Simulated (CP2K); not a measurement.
# C 1s spectrum of 3-fluoropyridine

3-fluoropyridine (C₅H₄FN) as a free molecule: its C 1s excitations, computed by linear-response time-dependent DFT in CP2K (PBE with 45 % exact exchange, aug-cc-pVDZ basis) at a relaxed geometry; the core level is corrected by the GW2X method. Each line is drawn as a Gaussian of 0.4 eV full width. Dashed lines mark the ionisation thresholds.

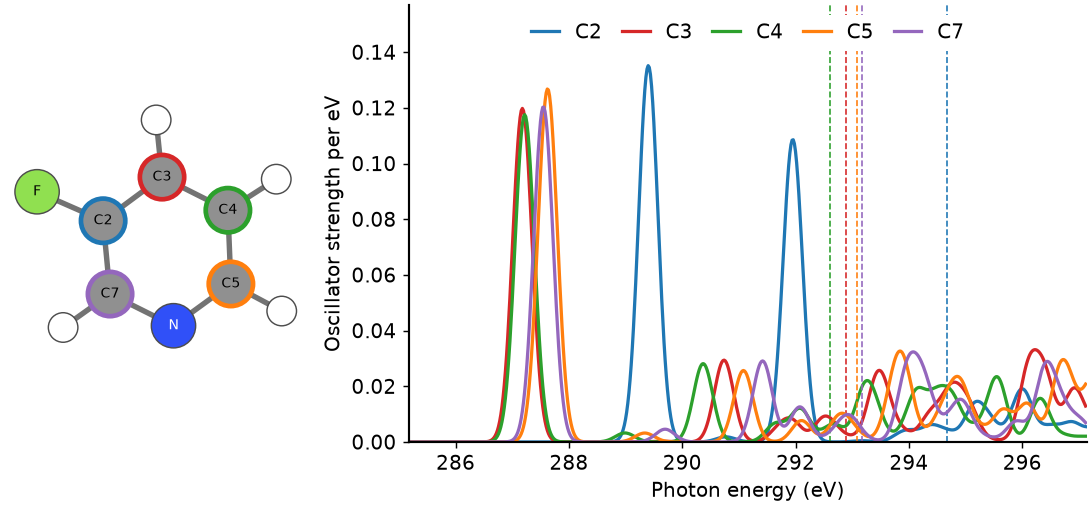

The first maxima lie at 287.2 eV for C3 (bonded to two C and H), 287.2 eV for C4 (bonded to two C and H), 287.6 eV for C7 (bonded to C, N and H), 287.6 eV for C5 (bonded to C, N and H) and 289.4 eV for C2 (bonded to two C and F). The level of C2 is the deepest: its ionisation energy, 294.7 eV, exceeds that of C4 by 2.1 eV. Against measured spectra such C 1s lines come out up to 2.5 eV too high, by how much varies from molecule to molecule. Vibrations aren't included. Lines above the threshold stand for a continuum and depend on the basis set.

The run (CP2K, core-level spectrum, PBEh(45%), all-electron, C5H4FN, 11 atoms, basis aug-cc-pVDZ) took 53 s on 2 threads of Arm Neoverse V1, shared host.
